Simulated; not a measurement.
## What a change does: single-point calculation on CH$_{6}$ClNSi

System: CH$_{6}$ClNSi, SMILES C[SiH](N)Cl.
Method of run 1: RKS PBE0-D4/def2-TZVPP.

The geometry comes from this level: PBE0-D4/def2-TZVP. Text and figures count atoms from 1; the logs count them from 0 in places.

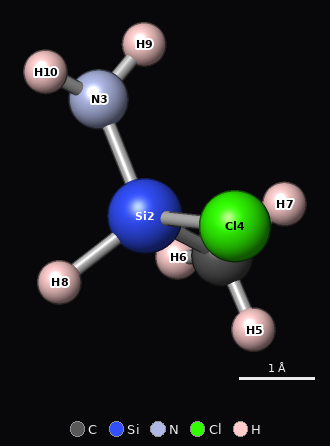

The structure as given in the input (ball-and-stick view, seen at a tilt; atoms are numbered from 1 in the order of the input).

### Input file, run 1
```yaml
crystal:
  periodic: [false, false, false]
  atoms:
    - {symbol: C, position_ang: [-0.924340, 0.960315, -0.429601]}
    - {symbol: Si, position_ang: [-0.055585, -0.637614, -0.073375]}
    - {symbol: N, position_ang: [1.200848, -0.379168, 1.050771]}
    - {symbol: Cl, position_ang: [0.594921, -1.392457, -1.900839]}
    - {symbol: H, position_ang: [-1.719983, 0.809460, -1.161595]}
    - {symbol: H, position_ang: [-1.359451, 1.369694, 0.484975]}
    - {symbol: H, position_ang: [-0.226905, 1.694279, -0.841385]}
    - {symbol: H, position_ang: [-0.936542, -1.689533, 0.482583]}
    - {symbol: H, position_ang: [1.847478, 0.382613, 0.917600]}
    - {symbol: H, position_ang: [1.662661, -1.168691, 1.473766]}
basis:
  gaussian: {orbitals: def2-TZVPP}
hamiltonian: {xc: pbe0, dispersion: d4}
output: {orbitals: {seedname: orbitals}}
```

Hardware: 2 CPU threads, shared host.

### Output (run 1)
```
Functional definition: PBE0
  parameter a = 0.25
  parameter kappa = 0.804
  parameter beta = 0.06672455060314922
  exchange = (1 - a)*pbe_x(kappa = kappa, mu = beta*pi^2/3) + a*exact_x
  correlation = pbe_c(beta = beta)
1305 factors; their error is unknown
mean field evaluation 1: about -23008.9816 eV, gradient 7.2e1 eV
mean field evaluation 2: about -23000.8348 eV, gradient 8.9e1 eV
mean field evaluation 4: about -23019.0959 eV, gradient 4.5e0 eV
mean field evaluation 8: about -23019.1390 eV, gradient 4.2e-2 eV
mean field evaluation 16: about -23019.1867 eV, gradient 3.0e-5 eV
mean field -23019.18670084 eV, -845.9395082908 hartree, gradient 3.0e-5 eV, S^2 0.000000; 0 other end points of the search recorded, 0 dependent functions left out
reference -23019.18673149 eV, -845.9395094169 hartree; 25, 25 occupied and 205, 205 virtual orbitals, 1305 factors
Total energy: -23019.36755931 eV, -845.9461547168 hartree
```

For run 2 the input was changed thus:
```diff
-  gaussian: {orbitals: def2-TZVPP}
+  gaussian: {orbitals: def2-SVP}
```

Predict how the results change.

The total energy of run 2 is 238.2 kcal/mol higher, which measures the change of settings and not a stability. The HOMO goes from −7.84 to −7.63 eV. The LUMO goes from 0.76 to 1.46 eV. The basis functions go from 230 to 94.

### Output (run 2)
```
Functional definition: PBE0
  parameter a = 0.25
  parameter kappa = 0.804
  parameter beta = 0.06672455060314922
  exchange = (1 - a)*pbe_x(kappa = kappa, mu = beta*pi^2/3) + a*exact_x
  correlation = pbe_c(beta = beta)
926 factors; integrals over basis functions are off by at most 1.2e-3 eV
mean field evaluation 1: about -23000.9088 eV, gradient 6.1e1 eV
mean field evaluation 2: about -22995.6861 eV, gradient 7.5e1 eV
mean field evaluation 4: about -23008.7247 eV, gradient 2.8e0 eV
mean field evaluation 8: about -23008.8562 eV, gradient 1.8e-1 eV
mean field evaluation 16: about -23008.8562 eV, gradient 4.4e-5 eV
mean field -23008.85624578 eV, -845.5598710696 hartree, gradient 4.4e-5 eV, S^2 0.000000; 0 other end points of the search recorded, 0 dependent functions left out
reference -23008.85627096 eV, -845.5598719948 hartree; 25, 25 occupied and 69, 69 virtual orbitals, 926 factors
Total energy: -23009.03709878 eV, -845.5665172946 hartree
```

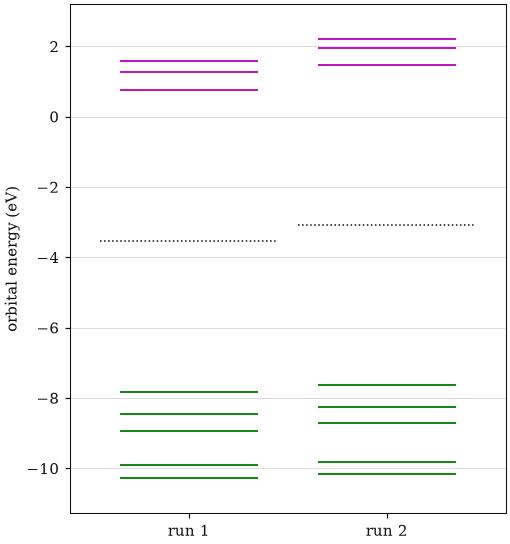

The five highest filled and three lowest empty orbital energies of the two runs; the dotted lines part filled from empty levels. The HOMO–LUMO gap is 8.60 eV in run 1 and 9.09 eV in run 2.

### The two runs side by side

| quantity | run 1 | run 2 |
| --- | --- | --- |
| outcome | converged | converged |
| total energy (hartree) | −845.946155 | −845.566517 |
| HOMO (eV) | −7.84 | −7.63 |
| LUMO (eV) | 0.76 | 1.46 |
| basis functions | 230 | 94 |
| wall time (shared host) | 4.6 s | 1.9 s |
